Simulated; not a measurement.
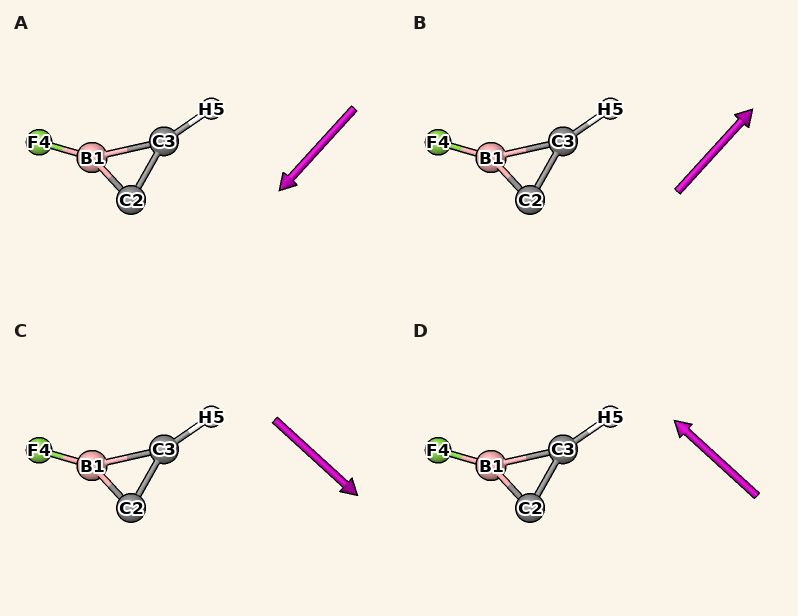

The same molecule four times, each with an arrow. Charge 0, doublet. The geometry was computed by an optimisation with PBE0-D4/def2-TZVP. No frequency run is at hand to confirm it as a minimum. Properties computed with UKS PBE0-D4/def2-TZVP.

Which arrow points along the dipole moment, from the negative to the positive end?

Answer. B. The dipole moment is 1.72 D; it points from the side of C2, F4 to the side of H5 (the outermost atoms at the two ends).

Time and hardware: the PBE0-D4/def2-TZVP run behind this (5 atoms in its input) took 19 s (wall time) on 2 threads of Intel Xeon Platinum 8259CL. The host was shared with other jobs. The program was a development build.
